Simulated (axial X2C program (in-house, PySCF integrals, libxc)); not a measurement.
# All-electron X2C curves of PbSi, part 2 of 2

Computed with an in-house X2C program for linear molecules on PySCF integrals; all-electron X2C, Pb dyall-v3z, Si dyall-v3z. The steps go on from the part before.

## 10. PBE0, 2c

State followed: Ω = 1 (excess of +ω over −ω: ω = -1/2, ω = 3/2). The scan is laid around 2.550 Å, a first estimate of the minimum, and this SCF restarts from the orbitals of the search.

The SCF at the reference distance of 2.550 Å:

```text
two-component X2C + atomic mean field  PBE0
basis functions 192  fitting functions 1132  grid points 5081
iter        total energy     max residual
   1     -21180.967834966     1.57e+01
   2     -21181.963959460     8.55e-03
   3     -21181.963569268     1.24e-02
   4     -21181.966922679     1.50e-03
   5     -21181.966936622     1.23e-03
   6     -21181.966991445     3.96e-04
   7     -21181.967000732     7.20e-05
   8     -21181.967001604     5.06e-05
   9     -21181.967002263     3.98e-05
  10     -21181.967003198     1.75e-05
  11     -21181.967003341     7.34e-06
  12     -21181.967003349     2.44e-06
  13     -21181.967003349     5.76e-07
converged
one-electron -29434.50647369  Coulomb 8450.33515005  exact exchange -102.34804599  xc functional -313.45075550  nuclear repulsion 238.23350515  atomic mean-field constant -20.23038336
```

Along the bond, energies from the lowest point:

| R (Å) | E (eV) | μ (D) | HOMO (eV) | LUMO (eV) | iterations |
| --- | --- | --- | --- | --- | --- |
| 2.219 | 0.6186 | -1.03 | -5.67 | -3.51 | 14 |
| 2.321 | 0.2572 | -1.17 | -5.62 | -3.37 | 14 |
| 2.397 | 0.1020 | -1.29 | -5.56 | -3.35 | 14 |
| 2.474 | 0.0217 | -1.41 | -5.50 | -3.32 | 14 |
| 2.550 | 0.0000 | -1.52 | -5.44 | -3.28 | 13 |
| 2.639 | 0.0317 | -1.65 | -5.38 | -3.24 | 13 |
| 2.728 | 0.1089 | -1.77 | -5.32 | -3.20 | 13 |
| 2.843 | 0.2524 | -1.92 | -5.25 | -3.15 | 14 |
| 2.983 | 0.4644 | -2.10 | -5.17 | -3.12 | 16 |
| 3.188 | 0.7838 | -2.39 | -5.07 | -3.10 | 16 |

Dipoles are positive if Si is the positive end.

Outer spinors at the reference distance:

| ω | occupied | ε (eV) | atomic character | λ mixture |
| --- | --- | --- | --- | --- |
| -3/2 | yes | -24.72 | 100% Pb d | 82% δ, 18% π |
| 3/2 | yes | -24.70 | 100% Pb d | 81% δ, 19% π |
| -1/2 | yes | -24.62 | 99% Pb d | 59% π, 41% σ |
| 1/2 | yes | -24.61 | 99% Pb d | 59% π, 41% σ |
| 5/2 | yes | -22.19 | 100% Pb d | 100% δ |
| -5/2 | yes | -22.13 | 100% Pb d | 100% δ |
| -1/2 | yes | -22.08 | 99% Pb d | 59% σ, 41% π |
| 3/2 | yes | -22.05 | 100% Pb d | 81% π, 19% δ |
| 1/2 | yes | -22.04 | 99% Pb d | 59% σ, 41% π |
| -3/2 | yes | -22.03 | 100% Pb d | 82% π, 18% δ |
| 1/2 | yes | -14.56 | 55% Pb s, 31% Si s, 7% Si p | 100% σ |
| -1/2 | yes | -13.94 | 64% Pb s, 22% Si s, 8% Si p | 100% σ |
| 1/2 | yes | -11.01 | 46% Si s, 27% Pb s, 14% Pb p | 100% σ |
| -1/2 | yes | -10.32 | 54% Si s, 18% Pb s, 17% Pb p | 100% σ |
| -1/2 | yes | -6.13 | 54% Pb p, 39% Si p, 2% Si s | 77% π, 23% σ |
| 1/2 | yes | -5.85 | 56% Pb p, 35% Si p, 5% Si s | 64% σ, 36% π |
| 3/2 | yes | -5.63 | 68% Si p, 27% Pb p, 4% Pb d | 100% π |
| -1/2 | yes | -5.44 | 60% Si p, 30% Pb p, 4% Pb s | 71% σ, 29% π |
| 1/2 | no | -3.28 | 53% Pb p, 42% Si p | 65% π, 35% σ |
| -3/2 | no | -3.02 | 51% Pb p, 46% Si p | 100% π |
| -1/2 | no | -2.30 | 47% Pb p, 43% Si p, 4% Pb d | 93% π, 7% σ |
| 3/2 | no | -1.79 | 66% Pb p, 24% Si p, 5% Si d | 100% π |

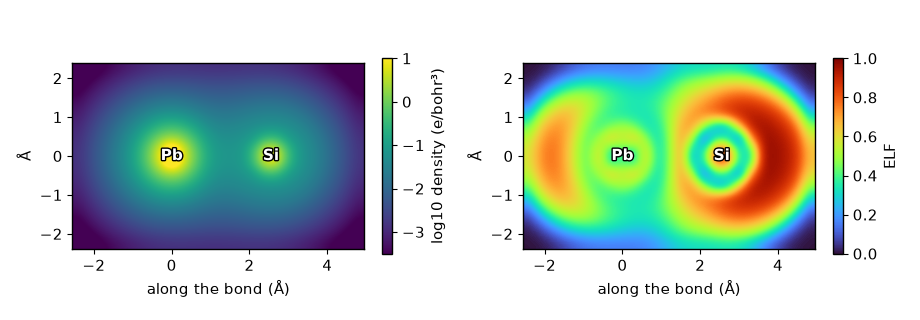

PBE0 fields in a plane through the axis, from a grid of 0.3 Å; Pb lies at z = 0 and Si at z = 2.550 Å; the ELF is damped to zero where the density is low.

Re = 2.545 Å, ωe = 295.6 cm⁻¹, ωexe = 0.927 cm⁻¹, Be = 0.1056 cm⁻¹, De = 1.85 eV, μ = -1.52 D.

## 11. HF, 2c

Output at 2.550 Å:

```text
two-component X2C + atomic mean field  HF
basis functions 192  fitting functions 1132  grid points 5081
iter        total energy     max residual
   1     -21175.560385824     6.57e-01
   2     -21175.600346297     1.18e-02
   3     -21175.602278638     9.35e-03
   4     -21175.602834006     2.57e-03
   5     -21175.603242292     2.17e-03
   6     -21175.603610523     1.70e-03
   7     -21175.603898948     1.31e-03
   8     -21175.604106777     1.02e-03
   9     -21175.604326073     7.65e-04
  10     -21175.604488936     6.40e-04
  11     -21175.604728880     5.20e-04
  12     -21175.605114073     4.38e-04
  13     -21175.605155339     3.65e-04
  14     -21175.605238369     2.53e-04
  15     -21175.605224193     2.21e-04
  16     -21175.605255874     1.10e-04
  17     -21175.605261600     1.14e-04
  18     -21175.605263109     2.69e-05
  19     -21175.605263453     1.32e-05
  20     -21175.605263458     9.80e-06
  21     -21175.605263484     6.90e-06
  22     -21175.605263488     3.17e-06
  23     -21175.605263490     1.16e-06
  24     -21175.605263490     5.73e-07
converged
one-electron -29434.89576675  Coulomb 8450.87174030  exact exchange -409.58435883  xc functional 0.00000000  nuclear repulsion 238.23350515  atomic mean-field constant -20.23038336
```

Re = 2.643 Å, ωe = 225.5 cm⁻¹, ωexe = 1.33 cm⁻¹, Be = 0.09787 cm⁻¹, De = 0.734 eV, μ = -1.93 D.

## 12. LDA, 2c

The SCF at the reference distance of 2.550 Å:

```text
two-component X2C + atomic mean field  LDA
basis functions 192  fitting functions 1132  grid points 5081
iter        total energy     max residual
   1     -21168.714822797     1.56e+00
   2     -21168.734690844     1.87e-02
   3     -21168.709537851     2.93e-02
   4     -21168.706782302     2.85e-02
   5     -21168.737306528     1.14e-03
   6     -21168.737312826     6.33e-04
   7     -21168.737323685     1.63e-04
   8     -21168.737324486     2.55e-05
   9     -21168.737324523     1.45e-05
  10     -21168.737324531     3.85e-06
  11     -21168.737324532     1.64e-07
converged
one-electron -29432.60387163  Coulomb 8448.23179629  exact exchange 0.00000000  xc functional -402.36837098  nuclear repulsion 238.23350515  atomic mean-field constant -20.23038336
```

Re = 2.524 Å, ωe = 289.8 cm⁻¹, ωexe = 0.64 cm⁻¹, Be = 0.1073 cm⁻¹, De = 2.43 eV, μ = -1.04 D.

## 13. B97-3, 2c

The SCF at the reference distance of 2.550 Å:

```text
two-component X2C + atomic mean field  B97-3
basis functions 192  fitting functions 1132  grid points 5081
iter        total energy     max residual
   1     -21181.734610565     1.18e-01
   2     -21181.735686008     4.15e-03
   3     -21181.735680710     4.96e-03
   4     -21181.735821999     3.87e-04
   5     -21181.735822407     5.62e-04
   6     -21181.735837895     1.47e-04
   7     -21181.735840806     7.89e-05
   8     -21181.735842656     4.43e-05
   9     -21181.735843217     2.46e-05
  10     -21181.735843441     5.05e-06
  11     -21181.735843458     2.54e-06
  12     -21181.735843459     1.40e-06
converged
one-electron -29435.02352960  Coulomb 8450.85931621  exact exchange -110.24594327  xc functional -305.32880858  nuclear repulsion 238.23350515  atomic mean-field constant -20.23038336
```

Re = 2.560 Å, ωe = 288.7 cm⁻¹, ωexe = 0.976 cm⁻¹, Be = 0.1043 cm⁻¹, De = 1.71 eV, μ = -1.59 D.

## 14. Correlated methods, 2c

Correlated methods: 18 electrons correlated (frozen shells, counted by type: Pb 5 s, 4 p, 2 d, 1 f; Si 2 s, 1 p), 202 virtual spinors in MP2.

MP2: Re = 2.491 Å, ωe = 311 cm⁻¹, Be = 0.1102 cm⁻¹, De = 1.52 eV.

## 15. A higher determinant, 2c

State: Ω = 2 (excess of +ω over −ω: ω = 1/2, ω = 3/2).

Output at the reference distance:

```text
two-component X2C + atomic mean field  PBE0
basis functions 192  fitting functions 1132  grid points 5081
iter        total energy     max residual
   1     -21180.958409603     1.60e+01
   2     -21181.956508327     9.00e-03
   3     -21181.955599583     1.23e-02
   4     -21181.959634129     2.20e-03
   5     -21181.959613678     2.03e-03
   6     -21181.959780163     3.25e-04
   7     -21181.959786518     1.13e-04
   8     -21181.959787938     9.61e-05
   9     -21181.959788834     4.18e-05
  10     -21181.959789484     1.36e-05
  11     -21181.959789529     7.02e-06
  12     -21181.959789550     4.98e-06
  13     -21181.959789560     2.55e-06
  14     -21181.959789562     7.58e-07
  15     -21181.959789562     3.25e-07
converged
one-electron -29434.41783130  Coulomb 8450.23412461  exact exchange -102.34229058  xc functional -313.43691408  nuclear repulsion 238.23350515  atomic mean-field constant -20.23038336
```

| R (Å) | E above the lowest PBE0 point (eV) |
| --- | --- |
| 2.219 | 0.650 |
| 2.321 | 0.339 |
| 2.397 | 0.225 |
| 2.474 | 0.184 |
| 2.550 | 0.196 |
| 2.639 | 0.257 |
| 2.728 | 0.350 |
| 2.843 | 0.496 |
| 2.983 | 0.689 |

Re = 2.491 Å, ωe = 304 cm⁻¹, ωexe = 1.63 cm⁻¹, Be = 0.1102 cm⁻¹, μ = -1.14 D. Te = 0.18 eV.

## 16. The 2c curves together

Energy (eV) of the followed determinant, 2c, from each level's lowest point:

| R (Å) | PBE0 | HF | MP2 | LDA | B97-3 |
| --- | --- | --- | --- | --- | --- |
| 2.219 | 0.619 | 0.801 | 0.547 | 0.513 | 0.670 |
| 2.321 | 0.257 | 0.384 | 0.184 | 0.198 | 0.289 |
| 2.397 | 0.102 | 0.197 | 0.046 | 0.069 | 0.122 |
| 2.474 | 0.022 | 0.083 | 0.000 | 0.008 | 0.031 |
| 2.550 | 0.000 | 0.022 | 0.012 | 0.000 | 0.000 |
| 2.639 | 0.032 | 0.000 | 0.069 | 0.042 | 0.021 |
| 2.728 | 0.109 | 0.015 | 0.156 | 0.126 | 0.088 |
| 2.843 | 0.252 | 0.071 | 0.296 | 0.277 | 0.218 |
| 2.983 | 0.464 | 0.167 | 0.489 | 0.500 | 0.415 |
| 3.188 | 0.784 | 0.316 | 0.771 | 0.852 | 0.719 |

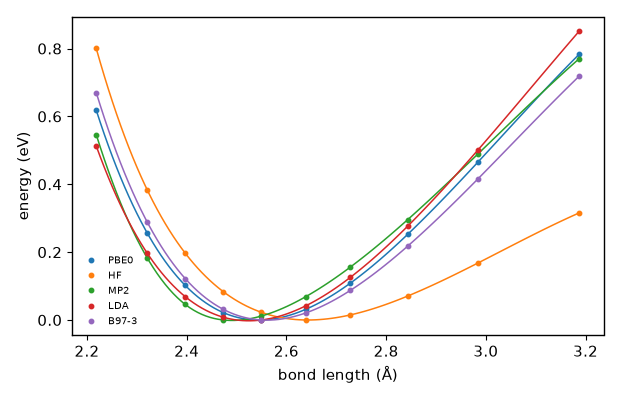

Curves of the followed state, 2c, each from its own lowest point.

The whole job took 3.7 min on 1 thread of Arm Neoverse N1, shared host.

## 17. Results

The summary covers parts 1 to 2.

Lowest determinant that the search found at its distance, spin-free: M_S = 1, Λ = 0 (beyond closed shells: π+α, π-α).

Lowest determinant that the search found at its distance, 2c: Ω = 1 (excess of +ω over −ω: ω = -1/2, ω = 3/2).

```json
{"Hamiltonian": "spin-free", "level": "PBE0", "Re (Å)": "2.574", "ωe (cm⁻¹)": "325", "De (eV)": "2.59", "μ (D)": "-1.61"}
{"Hamiltonian": "spin-free", "level": "HF", "Re (Å)": "2.540", "ωe (cm⁻¹)": "357", "De (eV)": "0.943", "μ (D)": "-1.75"}
{"Hamiltonian": "spin-free", "level": "LDA", "Re (Å)": "2.580", "ωe (cm⁻¹)": "312", "De (eV)": "3.34", "μ (D)": "-1.22"}
{"Hamiltonian": "spin-free", "level": "B97-3", "Re (Å)": "2.594", "ωe (cm⁻¹)": "315", "De (eV)": "2.61", "μ (D)": "-1.74"}
{"Hamiltonian": "2c", "level": "PBE0", "Re (Å)": "2.545", "ωe (cm⁻¹)": "295.6", "De (eV)": "1.85", "μ (D)": "-1.52"}
{"Hamiltonian": "2c", "level": "HF", "Re (Å)": "2.643", "ωe (cm⁻¹)": "225.5", "De (eV)": "0.734", "μ (D)": "-1.93"}
{"Hamiltonian": "2c", "level": "MP2", "Re (Å)": "2.491", "ωe (cm⁻¹)": "311", "De (eV)": "1.52", "μ (D)": "n/a"}
{"Hamiltonian": "2c", "level": "LDA", "Re (Å)": "2.524", "ωe (cm⁻¹)": "289.8", "De (eV)": "2.43", "μ (D)": "-1.04"}
{"Hamiltonian": "2c", "level": "B97-3", "Re (Å)": "2.560", "ωe (cm⁻¹)": "288.7", "De (eV)": "1.71", "μ (D)": "-1.59"}
```

Dipoles are positive if Si is the positive end. No constants: spin-free MP2 (fits of two degrees disagree).

Time per point (s) on 1 thread of Arm Neoverse N1, shared host (2c runs); the times are rough: PBE0 2.3, HF 2.3, MP2 2.7, LDA 0.52, B97-3 2.2.

**Reading.** At PBE0, going from spin-free to two-component changes Re by -30 mÅ, ωe by -9.1 %; at least one of these shifts is too large to ignore. It costs about 2 times the time. De moves by -0.74 eV; both De rest on single-determinant atoms, which can miss part of an open shell's spin–orbit lowering.

De refers to Pb + Si, each in the lowest determinant found, which need not be this curve's own limit. Each curve is one determinant whose occupation by symmetry is held fixed; it was picked as the lowest of a PBE0 search that is not exhaustive. Dissociation energies refer to the lowest single-determinant-based atoms at the same level and basis. Density functionals use the spin component along the axis (collinear). With several unpaired electrons one determinant need not be a pure state. At some level an empty orbital lies below a filled one.
